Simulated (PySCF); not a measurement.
**C3H3O (SMILES O=C1[CH]C1): UMP2/6-311+G(d,p)**

What is the vertical ionisation energy of C3H3O at UMP2/6-311+G**? 

The results are computed with PySCF 2.14.0.

### Step 1. The system as given

C3H3O has 7 atoms, charge 0, and is taken as a doublet. As SMILES, `O=C1[CH]C1`. Geometry: relaxed at GFN2-xTB.

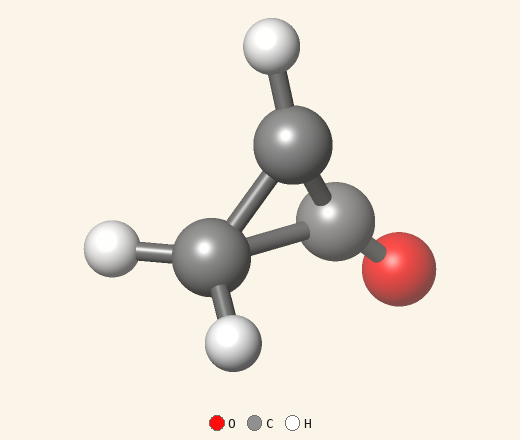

The structure, seen from a chosen angle (oxygen red, carbon grey, hydrogen white).

### Step 2. The energy at UMP2/6-311+G(d,p)

The input, run.py:

```python
from pyscf import gto, mp

mol = gto.M(
    atom='''
O     -2.197355    -3.120240     0.944258
C     -0.593998    -1.632156     0.435790
C      1.657441    -0.501363     0.085623
C     -0.372843     1.373018    -0.109472
H      3.301578    -0.831782    -1.033812
H     -1.075745     2.346246     1.545135
H     -0.719060     2.366277    -1.867503
''',
    verbose=4,
    spin=1,
    basis='6-311+g**',
    max_memory=1860,
    unit='bohr',
)

mf = mol.UHF()
mf.conv_tol = 1e-10
mf.kernel()
if not mf.converged:
    mf = mf.newton().run(mf.mo_coeff, mf.mo_occ)

pt = mp.MP2(mf, frozen=4).run()
etot = pt.e_tot
print('E = %.10f Eh' % etot)
```

Run with:

```bash
$ OMP_NUM_THREADS=1 python run.py
```

The program printed:

```text
PySCF version 2.14.0

[INPUT] num. atoms = 7
[INPUT] num. electrons = 29
[INPUT] charge = 0
[INPUT] spin (= nelec alpha-beta = 2S) = 1
[INPUT] symmetry False subgroup None
[INPUT] Mole.unit = bohr
[INPUT] Symbol           X                Y                Z      unit          X                Y                Z       unit  Magmom
[INPUT]  1 O     -1.162790190301  -1.651159900601   0.499679814829 AA   -2.197355000000  -3.120240000000   0.944258000000 Bohr   0.0
[INPUT]  2 C     -0.314330204932  -0.863699759866   0.230610136747 AA   -0.593998000000  -1.632156000000   0.435790000000 Bohr   0.0
[INPUT]  3 C      0.877080005644  -0.265309873998   0.045309740331 AA    1.657441000000  -0.501363000000   0.085623000000 Bohr   0.0
[INPUT]  4 C     -0.197300018851   0.726569835783  -0.057930087634 AA   -0.372843000000   1.373018000000  -0.109472000000 Bohr   0.0
[INPUT]  5 H      1.747119837675  -0.440160078853  -0.547069750776 AA    3.301578000000  -0.831782000000  -1.033812000000 Bohr   0.0
[INPUT]  6 H     -0.569259738761   1.241579914412   0.817650229795 AA   -1.075745000000   2.346246000000   1.545135000000 Bohr   0.0
[INPUT]  7 H     -0.380510165284   1.252179863124  -0.988240028925 AA   -0.719060000000   2.366277000000  -1.867503000000 Bohr   0.0

nuclear repulsion = 101.910361532367
number of shells = 52
number of NR pGTOs = 164
number of NR cGTOs = 106
basis = 6-311+g**
ecp = {}

******** <class 'pyscf.scf.uhf.UHF'> ********
method = UHF
initial guess = minao
damping factor = 0
level_shift factor = 0
DIIS = <class 'pyscf.scf.diis.CDIIS'>
diis_start_cycle = 1
diis_space = 8
diis_damp = 0
SCF conv_tol = 1e-10
SCF conv_tol_grad = None
SCF max_cycles = 50
direct_scf = True
direct_scf_tol = 1e-13
number electrons alpha = 15  beta = 14
Set gradient conv threshold to 1e-05
[... 75 lines left out ...]
[... the frontier-level lines of each cycle are left out ...]
cycle= 19 E= -190.130449154354  delta_E= -5.8e-09  |g|= 1.88e-05  |ddm|= 0.00023
cycle= 20 E= -190.130449155378  delta_E= -1.02e-09  |g|= 1.2e-05  |ddm|= 8.33e-05
cycle= 21 E= -190.130449155634  delta_E= -2.56e-10  |g|= 8.82e-06  |ddm|= 3.41e-05
cycle= 22 E= -190.130449155907  delta_E= -2.73e-10  |g|= 6.86e-06  |ddm|= 4.14e-05
cycle= 23 E= -190.130449156104  delta_E= -1.97e-10  |g|= 4.85e-06  |ddm|= 3.68e-05
cycle= 24 E= -190.130449156264  delta_E= -1.6e-10  |g|= 3.27e-06  |ddm|= 3.64e-05
cycle= 25 E= -190.130449156342  delta_E= -7.83e-11  |g|= 2.14e-06  |ddm|= 2.47e-05
Extra cycle  E= -190.130449156354  delta_E= -1.15e-11  |g|= 1.83e-06  |ddm|= 4.68e-06
converged SCF energy = -190.130449156354  <S^2> = 0.83493219  2S+1 = 2.0832016

******** <class 'pyscf.mp.ump2.UMP2'> ********
nocc = (np.int64(11), np.int64(10)), nmo = (102, 102)
frozen orbitals 4
E(UMP2) = -190.724137625508  E_corr = -0.593688469154785
E(SCS-UMP2) = -190.707191969476  E_corr = -0.576742813121971
E_corr(same-spin) = -0.156557711381275
E_corr(oppo-spin) = -0.437130757773511
E = -190.7241376255 Eh
```

It took 7.8 s on 1 thread of Arm Neoverse V1, shared host; peak memory 0.3 GiB.

### Step 3. The singlet cation at the same level

The input, job.py:

```python
from pyscf import gto, mp

mol = gto.Mole()
mol.atom = [
    ('O', (-1.162790, -1.651160, 0.499680)),
    ('C', (-0.314330, -0.863700, 0.230610)),
    ('C', (0.877080, -0.265310, 0.045310)),
    ('C', (-0.197300, 0.726570, -0.057930)),
    ('H', (1.747120, -0.440160, -0.547070)),
    ('H', (-0.569260, 1.241580, 0.817650)),
    ('H', (-0.380510, 1.252180, -0.988240)),
]
mol.max_memory = 1860
mol.charge = 1
mol.basis = '6-311+g**'
mol.verbose = 3
mol.build()

mf = mol.RHF()
mf.conv_tol = 1e-10
mf.kernel()
if not mf.converged:
    mf = mf.newton().run(mf.mo_coeff, mf.mo_occ)

pt = mp.MP2(mf, frozen=4).run()
e_tot = pt.e_tot
print('E(%s) = %.9f' % ('MP2', e_tot))
```

Run with:

```bash
$ OMP_NUM_THREADS=1 python job.py
```

The program printed:

```text
converged SCF energy = -189.812129195743
E(RMP2) = -190.416898317387  E_corr = -0.604769121643565
E(SCS-RMP2) = -190.402664798652  E_corr = -0.590535602908841
E(MP2) = -190.416898317
```

Wall time 3.9 s (1 thread of Arm Neoverse V1, shared host); peak memory 0.28 GiB.

### Step 4. Summary of results

Level: UMP2/6-311+G**, 4 core orbitals frozen.

| quantity | value |
| --- | --- |
| doublet C3H3O: total energy | -190.72414 Eh |
| doublet C3H3O: dipole moment (Hartree–Fock density) | 3.05 D |
| doublet C3H3O: HOMO energy (Hartree–Fock orbitals) (highest over α and β) | -9.76 eV |
| doublet C3H3O: LUMO energy (Hartree–Fock orbitals) (lowest over α and β) | 0.85 eV |
| doublet C3H3O: correlation energy (4 core orbitals frozen) | -593.7 mEh |
| doublet C3H3O: ⟨S²⟩ of the reference determinant | 0.835 |
| singlet cation: total energy | -190.41690 Eh |
| singlet cation: HOMO energy (Hartree–Fock orbitals) | -18.19 eV |
| singlet cation: LUMO energy (Hartree–Fock orbitals) | -7.44 eV |
| singlet cation: HOMO–LUMO gap (Hartree–Fock orbitals) | 10.74 eV |
| singlet cation: correlation energy (4 core orbitals frozen) | -604.8 mEh |
| vertical ionisation energy (to the singlet cation) | 8.360 eV |

In words: Removing an electron at fixed nuclei costs 8.36 eV (807 kJ/mol). Only the singlet of the ionised species was computed; a triplet could lie lower. Mulliken charges (doublet C3H3O) of the mean-field density run from -0.38 on C4 to +0.18 on C2; in a basis this large or diffuse they mean little.
